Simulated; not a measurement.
Input

```
crystal:
  periodic: [false, false, false]
  atoms:
    - {symbol: N, position_ang: [0.000000, 0.000000, -0.750799]}
    - {symbol: S, position_ang: [0.000000, 0.000000, 0.750799]}
basis:
  gaussian:
    orbitals: def2-TZVPD
total_charge: 0
magnetization:
  spin_polarized: true
  initial_magnetization: 1
hamiltonian:
  xc: pbe0
output: {forces: true, orbitals: {seedname: orbitals}}
```

Run with:

```sh
dft run input.yaml --threads 1 --pin off --max-ram 2610MiB --events-out events.jsonl --progress --plain --runs-dir runs
```

Geometry: PBE0-D3(BJ)/def2-SVP.

These are results of an electronic-structure code, isolated molecule in a Gaussian basis; Kohn-Sham density functional theory, functional PBE0, not measurements.

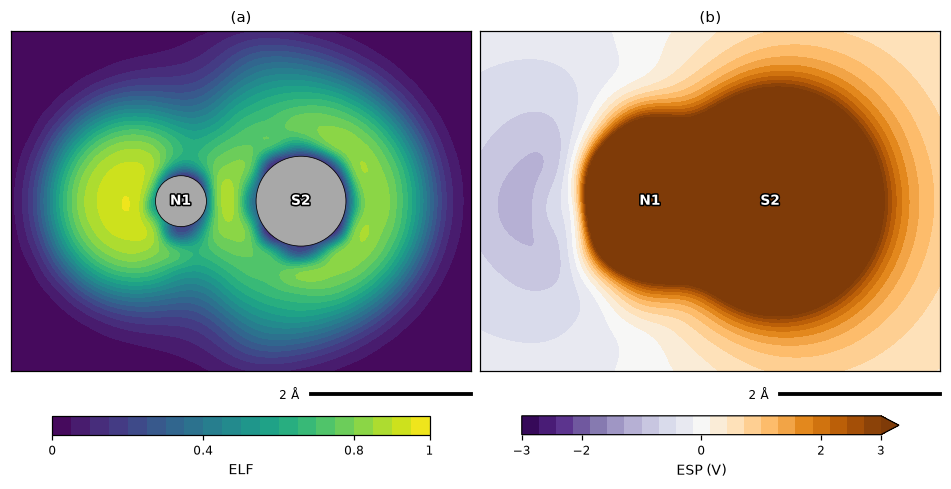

SN (SMILES [N]=S) (doublet). (a) ELF; (b) electrostatic potential on a plane that holds the molecular axis. Grey discs cover the atomic cores in the ELF map.

What does the map show?

Answer.
- The plane passes through N and S nuclei.
- S–N (1.50 Å): the ELF peaks at about 0.90 between the atoms (localised, covalent bonding).
- The ELF also peaks beside S2 and N1, away from the bonds: non-bonding electrons, paired or unpaired.
- Outside the dense part of the molecule the potential is most negative (−1.2 V) near N1.

The run behind this (2 atoms in its input) took 2.4 s of wall time on one thread of Intel Xeon Platinum 8259CL (Skylake/Cascade Lake). The host was shared with other jobs. The program was a development build.
